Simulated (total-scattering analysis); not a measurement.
# G(r) of liquid InP

Liquid InP at 1990 K, in a periodic box of 512 atoms; classical molecular dynamics, Vashishta potential (Branicio, Rino, Gan and Tsuzuki, J. Phys.: Condens. Matter 21, 095002 (2009)). The density is 3.74 g/cm³. All curves are averages over 5.2 ps.

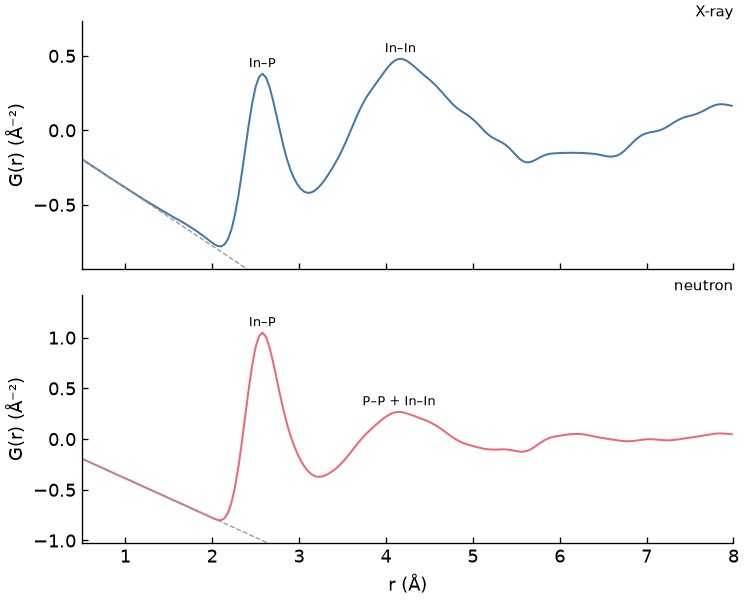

In the X-ray curve the peak at 2.58 Å comes mainly from In–P pairs and that at 4.17 Å from In–In pairs. In the neutron curve the peak at 2.58 Å comes mainly from In–P pairs and that at 4.15 Å from P–P and In–In pairs together. X-rays bring out In–In (59 % of their weight at Q = 0, 20 % for neutrons), neutrons P–P (31 % against 5 %). The dashed line is −4πρ₀r, with 0.0309 atoms per Å³; G(r) runs along it at small r, where there are no pairs. The curves include the broadening of a measurement up to Q = 20 Å⁻¹ with a Lorch window.

Values given without a source come from calculations.

Measured cost: 18 s on 1 thread of Arm Neoverse V2, shared host (LAMMPS, dynamics of 29004 steps in all, InP, 512 atoms).
